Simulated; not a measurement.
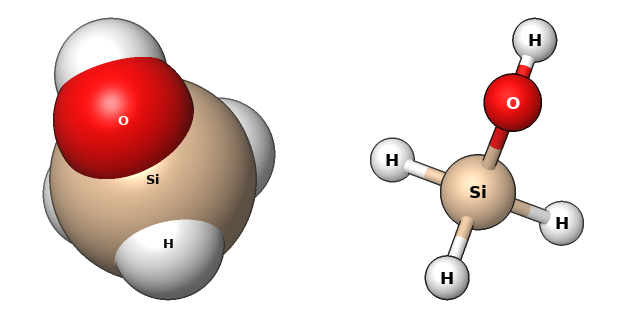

Simulated data, not a measurement (program: the program).

Two views of one molecule.

Which formula does it have?

H4OSi, 6 atoms: 4 hydrogen, 1 oxygen and 1 silicon.

Give the symmetry (Schoenflies symbol).

Cs.

Count the bonded pairs by element.

3 Si–H, 1 O–Si, 1 O–H. Sticks follow a distance rule.

Time and hardware: the PBE0-D4/def2-TZVP relaxation behind this (6 atoms in its input) needed 3.1 s on 4 threads of AMD EPYC 7R13. The host was shared with other jobs. The program was a development build.
